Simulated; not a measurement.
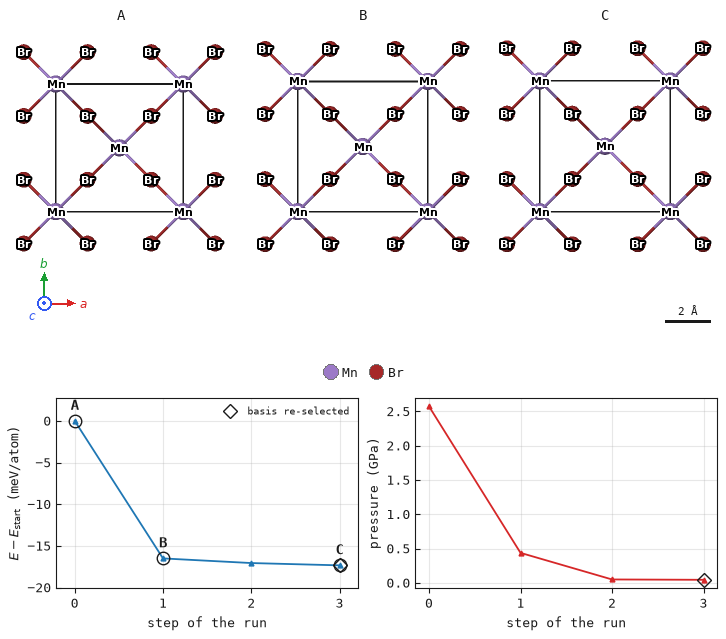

Frames of a relaxation of crystalline MnBr₂ (built on the cuprite_224 type), marked on the history of the run. Style: ball-and-stick. Shown: the cell of the calculation, along the c axis.

Case: anti-cuprite type (Pn-3m, No. 224).

These are results of an electronic-structure code, DFT PBE, scalar-relativistic, plane waves, PAW, not measurements.

Input
```yaml
crystal:
  lattice:
    - [5.6739350822, 0.0, 0.0]
    - [0.0, 5.6739350822, 0.0]
    - [0.0, 0.0, 5.6739350822]
  atoms:
    - { symbol: Mn, position: [0.0, 0.0, 0.0], spin: 4.65 }
    - { symbol: Mn, position: [0.5, 0.5, 0.5], spin: 4.65 }
    - { symbol: Br, position: [0.25, 0.25, 0.25], spin: 0.11 }
    - { symbol: Br, position: [0.25, 0.75, 0.75], spin: 0.11 }
    - { symbol: Br, position: [0.75, 0.75, 0.25], spin: 0.11 }
    - { symbol: Br, position: [0.75, 0.25, 0.75], spin: 0.11 }
basis:
  ecutwfc: 420
kpoints:
  mp_grid: { grid: [6, 6, 6] }
hamiltonian:
  xc: pbe
scf:
  occupations: { method: gaussian, width: 0.02 }
output:
  forces: true
  stress: true
  eigenvalues: true
  populations: true
magnetization:
  spin_polarized: true
relax:
  adjacent_minimum: "off"
  f_tol: 0.01
  max_steps: 80
  cell: { stress_tol: 0.05 }
```

Run as
```bash
dft run input.yaml --threads 1 --pin off --max-ram 2560MiB --backend cpu --events-out ev --progress --plain --runs-dir out
```

Q: What happens along the run?

A: After 2 accepted moves (3 points after the start) the energy has fallen by 17.3 meV per atom. All forces vanish by symmetry, so only the cell relaxes. The pressure goes from 2.57 to 0.04 GPa. The SCF was repeated once at an unchanged geometry on a basis and grid sized afresh for the cell, which shifted the energy by 0.3 meV per atom at most. The atoms keep their places relative to the cell (all moves are under 0.005 Å). Cell: a = b = c 5.674 → 5.811 Å (+2.4 %). Volume +7.4 %. Near-neighbour distances that change, for instance: Mn1–Br3 2.457 → 2.516 Å. The space group stays Pn-3m (No. 224). The run may lie on a higher electronic state than the lowest, so the end point isn't shown to be the ground-state structure. From step 0 to 1: volume +6.1 %, energy −16.5 meV per atom. From step 1 to 3: volume +1.3 %, energy −0.8 meV per atom.

The PBE cell relaxation behind this (6 atoms in its input) took 74 s of wall time on one thread of Arm Neoverse V2, with a peak memory of 0.58 GiB. The host was shared, so the time is rough. The program was a development build.
